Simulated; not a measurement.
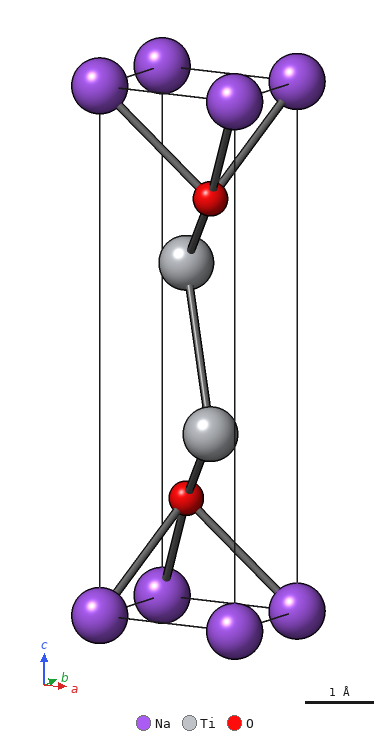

The crystal in a ball-and-stick representation, seen slightly off an axis. The conventional unit cell is drawn as a box.

NaTi₂O₂, CaAl₂Si₂ type, space group P-3m1 (No. 164), a = 2.992 Å, b = 2.992 Å, c = 7.898 Å, α = 90.00°, β = 90.00°, γ = 120.00°. Starting structure: a structure type filled with these elements by a generator (whether the compound takes this form wasn't checked). Earlier steps of the study, as a rule a relaxation of our own, may have changed the cell and positions, so they can lie some per cent off the listed ones. The program was used for an electronic-structure calculation on it.

This one geometry was computed with an electronic-structure code (DFT, plane waves, PAW) at three levels of theory: r2SCAN, PBE and PBE+U (U_eff = 4.00 eV on Ti d).

Which level gives the highest pressure at this volume, and what does that say about its equilibrium volume?

Highest: PBE+U (U_eff = 4.00 eV on Ti d) (3.3 GPa), which points to the largest equilibrium volume. Lowest, with the smallest volume: r2SCAN (-3.2 GPa). Levels within 0.5 GPa of each other can't be told apart.

How does the band gap change with the level of theory?

All levels give a metal.

Collect the results in a table.

| level | cutoff (eV) | k-mesh of the run's cell | gap (eV) | pressure (GPa) |
| --- | --- | --- | --- | --- |
| r2SCAN | 500 | 12×12×6 | metal | -3.2 |
| PBE | 420 | 12×12×6 | metal | 0.0 |
| PBE+U (U_eff = 4.00 eV on Ti d) | 420 | 12×12×6 | metal | 3.3 |

Gaps are taken on the k-mesh, the band path or extra points of each run.

Wall times with 5 atoms in the input: PBE+U single point, 49 s; PBE single point, 56 s; r2SCAN single point, 63 s. They ran on one thread of Intel Xeon 6975P-C (Granite Rapids). Launch command: `dft run input.yaml --threads 1 --pin off --max-ram 2560MiB --backend cpu --events-out ev --progress --plain --runs-dir out`. This isn't a like-for-like benchmark. The hosts were shared, and the program was a development build.
